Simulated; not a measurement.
**HfSeS (2H monolayer (Janus)): band edges against the vacuum level**

Wanted: ionisation potential and electron affinity of HfSeS (2H monolayer (Janus)) from density functionals and G0W0.

Main program and level: unnamed code; density functionals and G0W0, plane waves, PAW, Coulomb interaction cut off across the vacuum.

## Step 1: The structure

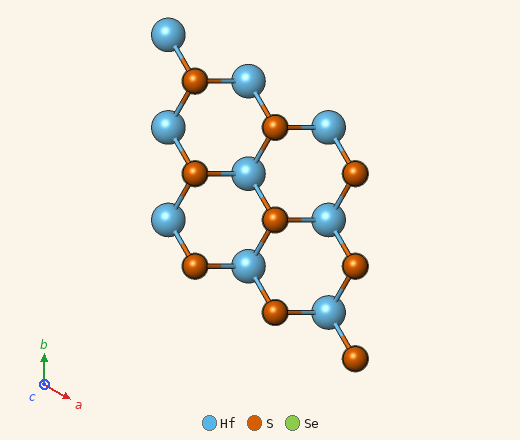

Start, viewed from above; hafnium blue, sulfur orange, selenium green. 3×3×1 cells are drawn.

The cell holds 3 atoms: 1 Hf, 1 S and 1 Se. Its edges and angles: a = 3.612 Å, b = 3.612 Å, c = 29.700 Å, α = 90.0°, β = 90.0°, γ = 120.0°. Vacuum lies along c.

The structure was relaxed with PBE. The runs that relaxed it are not among those shown. Spin-orbit coupling is left out unless a step names it. The default PAW set here is soft_2. Its files were made with PBE. The Coulomb interaction is cut off across the vacuum.

## Step 2: PBE, 6×6×1 mesh

The cheap functional maps the bands first; the places of the edges decide which points the dearer methods must see.

This step: DFT, PBE, plane waves, PAW.

input.yaml

```yaml
crystal:
  lattice:
    - [3.6118095784, 0.0, 0.0]
    - [-1.8059047892, 3.1279188485, 0.0]
    - [0.0, 0.0, 29.7]
  atoms:
    - { symbol: Hf, position: [0.3333333333, 0.6666666667, 0.5039189621] }
    - { symbol: S, position: [0.6666666667, 0.3333333333, 0.5545646135] }
    - { symbol: Se, position: [0.6666666667, 0.3333333333, 0.4454353865] }
  periodic: [true, true, false]
kpoints:
  mp_grid: { grid: [6, 6, 1] }
  band_path:
    path:
      - [0, 0, 0]
      - [0.5, 0, 0]
      - [0.3333333333333, 0.3333333333333, 0]
      - [0, 0, 0]
    npoints: 10
hamiltonian:
  xc: pbe
scf:
  occupations: { method: fermi_dirac, width: 0.02 }
  n_extra_bands: 5
output:
  eigenvalues: true
  write_density: true
  write_potential: true
  elf: true
  volumetric_format: npy
```

Command:

```console
$ dft run input.yaml --threads 8 --pin off --max-ram 13824MiB --backend cpu --events-out ev --progress --plain --runs-dir out
```

Numbers of over 12 decimals in the logs are rounded to 6 here.

Log:

```text
scf.n_extra_bands = 5 over 24 filled bands (N_el = 48.0): the run solves 29 bands
Engine: dft, aarch64-unknown-linux-gnu
Pseudopotentials: kind: paw
Pseudopotential: Hf, paw, valence charge 26, recommended cutoff 420 eV (normal), Hf.paw
Pseudopotential: S, paw, valence charge 6, recommended cutoff 420 eV (normal), S.paw
Pseudopotential: Se, paw, valence charge 16, recommended cutoff 420 eV (normal), Se.paw
Functional definition: PBE
  parameter kappa = 0.804
  parameter beta = 0.066725
  exchange = pbe_x(kappa = kappa, mu = beta*pi^2/3)
  correlation = pbe_c(beta = beta)
Crystal: 3 atoms, lattice volume = 335.534 Å³
Basis set: ecut = 420 eV, 6435 PW (Γ)
Bands: 29, of which v1, the nominal top of the filled ones, is band 24 counted from 1 (23 counted from 0)
Symmetry: 6 space group operations
Space group: P3m1 (ITA 156), of the structure as read, at distance tolerance 6.9e-5 Å
k-points: 7 of 36 (time reversal used)
Non-local potential: Hf, projectors of the file, l = 0: 3, l = 1: 2, l = 2: 2, l = 3: 3
Non-local potential: S, projectors of the file, l = 0: 2, l = 1: 2, l = 2: 2
Non-local potential: Se, projectors of the file, l = 0: 2, l = 1: 2, l = 2: 3, l = 3: 1
PAW form: soft (Blöchl's): semilocal exchange-correlation on the pseudo side does not see the compensation charge
PAW one-centre angular grid: Hf, 590 points (default); XC on 64 Gauss nodes
PAW one-centre angular grid: S, 110 points (default); XC on 64 Gauss nodes
PAW one-centre angular grid: Se, 590 points (default); XC on 64 Gauss nodes
Initial density: superposition of atomic densities (neutral atoms: chi_scale 0, normalization atom), corrected by the library's trained network
Initial wavefunctions: pseudopotential atomic-orbital guess
Functional: x = pbe(κ = 0.804, μ = 0.219515), c = pbe(β = 0.066725)
SCF iter   1: F=—  HF=-22096.283901 eV  |F-HF|=—  |Δ(HF+E_count)|=         —  Δρ=1.83e-3  dr2=3.70e-2  ethr=1.77e-3  ⟨swp⟩=14.0  Hψ=1310  notcnv=0
preconditioner: auto → Resta (q_TF=auto, 1.973 Å⁻¹)  ε∞=1.9  [insulator: Δε(μ)=1.062 eV  Ē_g=11.841 eV  σ=0.020 eV  W_gap=1.00  n_scr=18 (ndim 8)  ℏωp=11.1 eV  f_vac=0.773  D(μ)=0.00/eV (n_scr^D=0)  ε∞_Penn≈1.9  vacuum switching on, ρ_ref=1.0e-2 e/Å³]
SCF iter   2: F=—  HF=-22096.299597 eV  |F-HF|=—  |Δ(HF+E_count)|=   1.57e-2  Δρ=2.07e-3  dr2=1.30e-1  ethr=7.70e-5  ⟨swp⟩=4.9  Hψ=547  notcnv=0  defer=6
SCF iter   3: F=—  HF=-22096.288569 eV  |F-HF|=—  |Δ(HF+E_count)|=   1.10e-2  Δρ=7.96e-4  dr2=3.13e-3  ethr=7.70e-5  ⟨swp⟩=3.7  Hψ=309  notcnv=0  defer=6
SCF iter   4: F=—  HF=-22096.290475 eV  |F-HF|=—  |Δ(HF+E_count)|=   1.91e-3  Δρ=3.74e-4  dr2=1.80e-3  ethr=6.53e-6  ⟨swp⟩=3.4  Hψ=472  notcnv=0  defer=6
SCF iter   5: F=—  HF=-22096.290215 eV  |F-HF|=—  |Δ(HF+E_count)|=   2.60e-4  Δρ=1.10e-4  dr2=4.95e-5  ethr=3.76e-6  ⟨swp⟩=2.6  Hψ=281  notcnv=0  defer=6
SCF iter   6: F=—  HF=-22096.290194 eV  |F-HF|=—  |Δ(HF+E_count)|=   2.02e-5  Δρ=4.66e-5  dr2=8.15e-6  ethr=1.03e-7  ⟨swp⟩=3.1  Hψ=426  notcnv=0  defer=6
SCF iter   7: F=—  HF=-22096.290201 eV  |F-HF|=—  |Δ(HF+E_count)|=   6.67e-6  Δρ=1.47e-5  dr2=1.54e-6  ethr=1.70e-8  ⟨swp⟩=3.0  Hψ=392  notcnv=0  defer=6
SCF iter   8: F=—  HF=-22096.290201 eV  |F-HF|=—  |Δ(HF+E_count)|=   1.53e-7  Δρ=5.75e-6  dr2=1.88e-7  ethr=3.22e-9  ⟨swp⟩=3.4  Hψ=398  notcnv=0  defer=6
SCF iter   9: F=-22096.290201 eV  HF=-22096.290201 eV  |F-HF|=7.57e-10  |Δ(HF+E_count)|=   4.56e-8  Δρ=1.34e-6  dr2=7.98e-9  ethr=2.08e-10  ⟨swp⟩=11.0  Hψ=818  notcnv=0
SCF 1 converged in 9 iterations: F = -22096.290201 eV  dr2 = 7.98e-9
[...]
NSCF: frozen V_eff on 31 k-points
WARN: The output density's exchange-correlation potential varies sharply where the density is thin. Do not read a vacuum level from v_tot or v_xc, or from such a field of the output density. On a cell that repeats whose density bears no net charge and no dipole along the vacuum's axis use v_es (v_loc + v_h of the components); under efield.dipole_correction with no amplitude use v_es + v_field, which holds any externa [...]
SCF converged after 9 iterations
Free energy (F): -22096.290201 eV
Harris-Foulkes:  -22096.290201 eV  (|F-HF|=7.57e-10)
Internal energy: -22096.290201 eV  (E = F + TS)
E sigma→0 (E₀):  -22096.290201 eV
Fermi energy:    -6.077145 eV
--- Per-component energies (eV) ---
  E_band       = -1312.381174
  E_kinetic    = 646.080065
  E_local      = -120636.297873  (includes V_loc(G=0)·N_el)
  E_nonlocal   = -1811.715300
  E_hartree    = 59650.237733
  E_xc         = -500.795706
  E_vxc        = -451.011814  (∫ρ·V_xc dr)
  E_paw        = -9437.845589  (= ΣΔE_a)
  E_vpaw       = 1640.082826  (= ΣTr[D̂ρ^β])
  E_aug_tail   = -0.000572  (compensation charges beyond the density's cutoff)
  E_ewald      = 49994.047040
  E_smearing   = -0.000000  (= −TS)
  E_closure    = 0.000000  (closes the sum)
  Σ components = -22096.290201   (vs F -22096.290201, Δ=0.00e0)
--- Band table (eV; the first three rows and the last of 7) ---
  k-point 0: bands = [... 20 lower, -8.1646, -6.9619, -6.5833, -6.5833, -3.9804, -2.4676, -2.4676, -2.3292, ... 1 higher]
  k-point 1: bands = [... 20 lower, -8.0901, -7.6680, -6.8753, -6.6885, -4.5701, -2.6706, -2.5046, -2.2704, ... 1 higher]
  k-point 2: bands = [... 20 lower, -8.9344, -8.2382, -6.9844, -6.8510, -5.4881, -2.3697, -2.2662, -1.6838, ... 1 higher]
  k-point 6: bands = [... 20 lower, -9.1562, -8.9633, -8.1812, -7.0395, -4.7233, -3.2627, -1.2034, -1.0668, ... 1 higher]
```

Run time: 2.9 s. Hardware: 8 threads of Arm Neoverse V1, shared host; peak memory 0.82 GiB.

In the SCF lines HF is the Harris–Foulkes energy and dr2 the Hartree energy of the density residual, in eV; the loop may stop once dr2 is under the threshold and the program's other checks hold. Hψ counts applications of the Hamiltonian.

This step gave:

* filled bands: 24
* gap: 0.9805 eV
* valence top at: k = (0.100, 0.100, 0.000)
* conduction bottom at: k = (0.400, 0.000, 0.000)
* least direct gap: 1.292 eV
* cell height: 29.70 Å
* thickness between outer atoms: 3.241 Å
* ionisation potential (top face): 6.545 eV
* electron affinity (top face): 5.564 eV

The gap is indirect, with the least direct gap 0.31 eV higher.

The planar mean of the electrostatic potential energy by height above the sheet's middle:

```tsv
height above the sheet's middle (Å)	planar mean of the electrostatic potential energy (eV)
-8	0.0245
-7	0.0244
-6	0.0243
-5	0.0225
-4	-0.0127
-3	-0.723
-2	-7.65
-1	-9.67
0	-16.7
1	-11.8
2	-8.99
3	-0.574
4	-0.0485
5	-0.0256
6	-0.0245
7	-0.0244
8	-0.0245
```

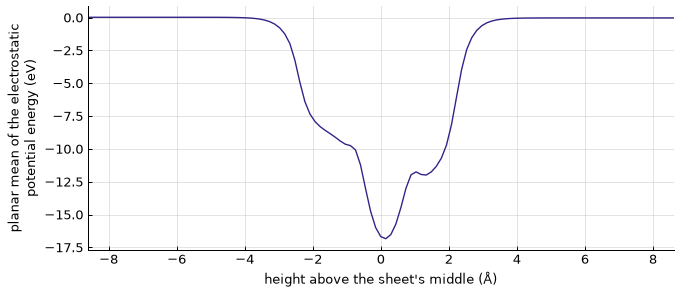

Planar mean of the electrostatic potential energy, plotted against height above the sheet's middle.

## Step 3: HSE06, 6×6×1 mesh

HSE06 mixes in a quarter of exact exchange at short range. Exchange couples all pairs of k points, which makes a full band path dear, so levels are read on the mesh and at chosen points.

This step: DFT, HSE06, plane waves, PAW.

input.yaml

```yaml
crystal:
  lattice:
    - [3.6118095784, 0.0, 0.0]
    - [-1.8059047892, 3.1279188485, 0.0]
    - [0.0, 0.0, 29.7]
  atoms:
    - { symbol: Hf, position: [0.3333333333, 0.6666666667, 0.5039189621] }
    - { symbol: S, position: [0.6666666667, 0.3333333333, 0.5545646135] }
    - { symbol: Se, position: [0.6666666667, 0.3333333333, 0.4454353865] }
  periodic: [true, true, false]
kpoints:
  mp_grid: { grid: [6, 6, 1] }
  band_path:
    path:
      - [0.0, 0.0, 0.0]
      - [0.5, 0.0, 0.0]
      - [0.3333333333, 0.3333333333, 0.0]
      - [0.1, 0.1, 0.0]
      - [0.4, 0.0, 0.0]
    npoints: 1
hamiltonian:
  xc: hse06
scf:
  occupations: { method: fixed }
  n_extra_bands: 5
  convergence: { dr2_threshold: 1.0e-10 }
output:
  eigenvalues: true
```

Log:

```text
[...]
davidson cushion auto → on  (no smearing: the cushion is to keep the highest requested band from converging to the state above it; pin scf.eigensolver.cushion to override)
Crystal: 3 atoms, lattice volume = 335.534 Å³
Basis set: ecut = 420 eV, 6435 PW (Γ)
Bands: 29, of which v1, the nominal top of the filled ones, is band 24 counted from 1 (23 counted from 0)
Symmetry: 6 space group operations
[...]
k-points: 7 of 36 (time reversal used)
[...]
SCF iter   1: F=—  HF=-22096.283405 eV  |F-HF|=—  |Δ(HF+E_count)|=         —  Δρ=1.88e-3  dr2=3.68e-2  ethr=1.77e-3  ⟨swp⟩=6.9  Hψ=884  notcnv=0
[...]
SCF iter   6: F=-22096.289334 eV  HF=-22096.289333 eV  |F-HF|=1.46e-6  |Δ(HF+E_count)|=   1.49e-5  Δρ=5.86e-5  dr2=1.03e-5  ethr=3.62e-7  ⟨swp⟩=3.7  Hψ=501  notcnv=0
SCF 1 stopped early in 6 iterations: F = -22096.289334 eV  dr2 = 1.03e-5
[...]
NSCF: frozen V_eff on 5 k-points
hybrid SCF converged: 2 outer / 16 inner (+6 warm-up), last move |dexx| = 2.89e-6 eV, tail = 1.06e-7 eV
Stability not checked: this state was not tested for a lower state beside it, because the functional holds exact exchange (a hybrid, or Hartree-Fock), whose exchange loop this test does not read (fock_operator; see scf.lower_state_search)
Free energy (F): -22098.881534 eV
Frozen-core exchange: fock
[...]
Internal energy: -22098.881534 eV  (E = F + TS)
E sigma→0 (E₀):  -22098.881534 eV
Fermi energy:    -7.191552 eV
[...]
--- Band table (eV; the first three rows and the last of 7) ---
  k-point 0: bands = [... 20 lower, -8.9700, -7.6722, -7.1916, -7.1916, -3.6305, -2.2034, -2.2034, -1.9926, ... 1 higher]
  k-point 1: bands = [... 20 lower, -8.9102, -8.4080, -7.5143, -7.3821, -4.2984, -2.3777, -2.1375, -1.9222, ... 1 higher]
  k-point 2: bands = [... 20 lower, -9.8372, -9.0955, -7.6684, -7.5646, -5.3406, -1.9485, -1.8703, -1.2939, ... 1 higher]
  k-point 6: bands = [... 20 lower, -10.0740, -9.9066, -9.0238, -7.7808, -4.5097, -2.8421, -0.8328, -0.5597, ... 1 higher]
  the weakly bound empty levels are not read free of the cell's end (exact_exchange)
```

The job ended after 57 s (8 threads; peak memory 5 GiB; 6.7 min of CPU time).

Numbers from this step:

```
gap                             : 1.703 eV
valence top at                  : Γ
conduction bottom at            : M
least direct gap                : 2.120 eV
cell height                     : 29.70 Å
thickness between outer atoms   : 3.241 Å
ionisation potential (top face) : 7.157 eV
electron affinity (top face)    : 5.455 eV
exact-exchange fraction         : 0.25
```

The gap stands +0.72 eV against PBE.

## Step 4: PBE0, 6×6×1 mesh

PBE0 keeps its quarter of exact exchange at all distances, which suits crystals with ε∞ near 4 best.

This step: DFT, PBE0, plane waves, PAW.

Changes to input.yaml since step 3:

```diff
@@ -21,3 +21,3 @@
 hamiltonian:
-  xc: hse06
+  xc: pbe0
 scf:
@@ -25,4 +25,7 @@
   n_extra_bands: 5
-  convergence: { dr2_threshold: 1.0e-10 }
 output:
   eigenvalues: true
+  write_density: true
+  write_potential: true
+  elf: true
+  volumetric_format: npy
```

Log:

```text
[...]
Crystal: 3 atoms, lattice volume = 335.534 Å³
Basis set: ecut = 420 eV, 6435 PW (Γ)
Bands: 29, of which v1, the nominal top of the filled ones, is band 24 counted from 1 (23 counted from 0)
Symmetry: 6 space group operations
[...]
k-points: 7 of 36 (time reversal used)
[...]
SCF iter   1: F=—  HF=-22096.283253 eV  |F-HF|=—  |Δ(HF+E_count)|=         —  Δρ=1.88e-3  dr2=3.65e-2  ethr=1.77e-3  ⟨swp⟩=6.9  Hψ=884  notcnv=0
[...]
k-point 0: bands = [... 20 lower, -9.3609, -8.0502, -7.5498, -7.5498, -3.2652, -1.8470, -1.8470, -1.6681, ... 1 higher]
  k-point 1: bands = [... 20 lower, -9.2985, -8.7938, -7.8810, -7.7515, -3.9379, -2.0230, -1.7644, -1.5599, ... 1 higher]
  k-point 2: bands = [... 20 lower, -10.2425, -9.4871, -8.0331, -7.9435, -5.0011, -1.5759, -1.5043, -0.9261, ... 1 higher]
  k-point 6: bands = [... 20 lower, -10.4875, -10.3064, -9.4197, -8.1669, -4.1441, -2.4730, -0.4639, -0.1807, ... 1 higher]
  the weakly bound empty levels are not read free of the cell's end (exact_exchange)
[key lines of the parts left out:]
Free energy (F): -22096.698692 eV
Fermi energy:    -7.549784 eV
```

Elapsed: 56 s, on 8 threads; peak memory 5 GiB; 6.7 min of CPU time.

This step gave:

```yaml
gap: 2.391 eV
valence_top_at: Γ
conduction_bottom_at: M
least_direct_gap: 2.814 eV
ionisation_potential_top_face: 7.517 eV
electron_affinity_top_face: 5.126 eV
```

The gap stands +1.41 eV against PBE.

## Step 5: G0W0@PBE, 97 bands, 6×6×1 mesh

G0W0 replaces the xc potential by the self-energy, built once from these orbitals. Only a window of levels is corrected, while the sums run over the empty bands that the input names.

This step: G0W0 on PBE, plane waves, PAW.

input.yaml

```yaml
crystal:
  lattice:
    - [3.6118095784, 0.0, 0.0]
    - [-1.8059047892, 3.1279188485, 0.0]
    - [0.0, 0.0, 29.7]
  atoms:
    - { symbol: Hf, position: [0.3333333333, 0.6666666667, 0.5039189621] }
    - { symbol: S, position: [0.6666666667, 0.3333333333, 0.5545646135] }
    - { symbol: Se, position: [0.6666666667, 0.3333333333, 0.4454353865] }
  periodic: [true, true, false]
kpoints:
  mp_grid: { grid: [6, 6, 1] }
hamiltonian:
  xc: pbe
scf:
  occupations: { method: fixed }
gw:
  n_empty_bands: 73
  ecut_chi: 21.0
  qp_bands: [v2, c2]
  qp_kpoints: band_edges
  screening: { model: contour_deformation }
```

Log:

```text
[...]
Crystal: 3 atoms, lattice volume = 335.534 Å³
Basis set: ecut = 420 eV, 6435 PW (Γ)
Bands: 29, of which v1, the nominal top of the filled ones, is band 24 counted from 1 (23 counted from 0)
Symmetry: 6 space group operations
[...]
k-points: 7 of 36 (time reversal used)
[...]
5    26     -2.4416   -10.8197    -4.0489   -16.7661  0.7240    -1.0351    -0.5441  root ?
     6    23     -8.1813   -17.4238     3.0223   -14.2003  0.6708    -8.3815    -8.3825  root
     6    24     -7.0396   -18.1124     2.6659   -15.3321  0.6990    -7.1550    -7.1541  root
     6    25     -4.7235   -10.1860    -3.9062   -15.0614  0.7093    -3.6227    -3.7543  root ?
     6    26     -3.2629   -10.0416    -4.6644   -15.8828  0.7906    -1.8140    -2.0861  root ?
[key lines of the parts left out:]
SCF converged after 9 iterations
Free energy (F): -22096.290201 eV
Fermi energy:    -6.583422 eV
```

The job ended after 13 s (8 threads; peak memory 1.3 GiB; 92 s of CPU time).

This step gave:

* bands summed: 97
* plane waves in the screening matrix: 89
* G0W0 gap on the mesh: 1.782 eV
* k of the valence top: 0, 0, 0
* k of the conduction bottom: 0, -0.5, 0
* starting gap on the mesh: 1.015 eV
* least direct G0W0 gap on the computed points: 2.251 eV

The gap on the mesh goes from 1.02 eV to 1.78 eV, a correction of +0.77 eV. Between the two edge states, bare exchange in place of the xc potential would open the gap by 5.90 eV, and correlation takes back 5.13 eV. The start differs from the 0.98 eV found before because this mesh misses an edge.

(Continued in part 2 of 2.)

[Paths, hosts, dates, memory and timing lines, banners, echoed tables and standing remarks are left out of the program output.]

[Logs are printed without paths, hosts, clocks, repeated set-up lines and the standing remarks that a program may print on its own settings, such as how far it seeks lower states.]

[Runs of the session that timed out or met a known fault of the program may be left out.]

[Cells called generated may have been cut or substituted from an entry of the Crystallography Open Database or the Materials Project.]

[Hosts, paths, dates, database ids (printed as entryN), source tags and the programs' standing remarks are cut or masked in the printed files.]
